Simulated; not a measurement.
# Vibrational modes of ScAlN₂

ScAlN₂ in the trigonal space group R3̄m. Drawn are three of the zone-centre modes. The arrows give direction and relative size of each atom's displacement. Modes computed with PBEsol by linear response (a plane-wave cutoff of 420 eV and 9 × 9 × 9 k-points).

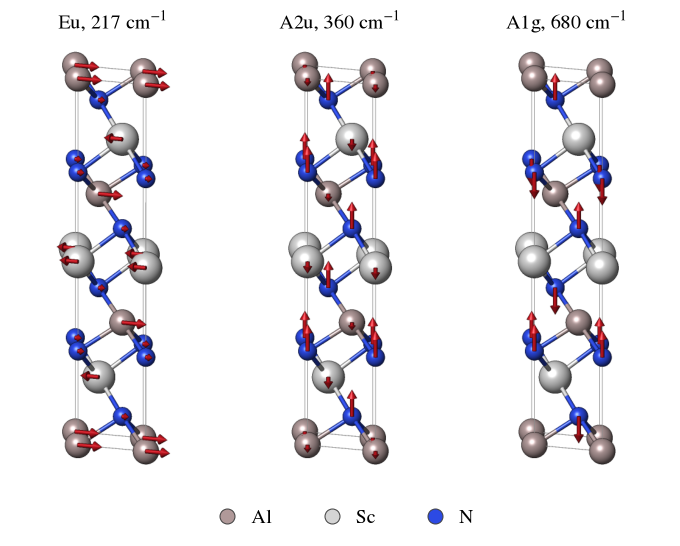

The Eu mode at 217 cm⁻¹ is twofold, so the motion can also point elsewhere; in it Al has 48 % of the kinetic energy. The A2u mode at 360 cm⁻¹: N has 71 % of the kinetic energy. It absorbs infrared light. The A1g mode at 680 cm⁻¹: the Al atom and the Sc atom stay at rest and the N atoms move. It absorbs no infrared light. For polar vibrations these are the transverse frequencies; the longitudinal partner, which the crystal's own electric field lifts, lies higher.

The structure was drawn up for calculations; no measured crystal of this kind stands behind it.

The run (DFPT phonons, PBEsol, ScAlN2, 4 atoms, k-mesh 9×9×9, cutoff 420 eV) took 50 s on 4 threads of Arm Neoverse V2, shared host.
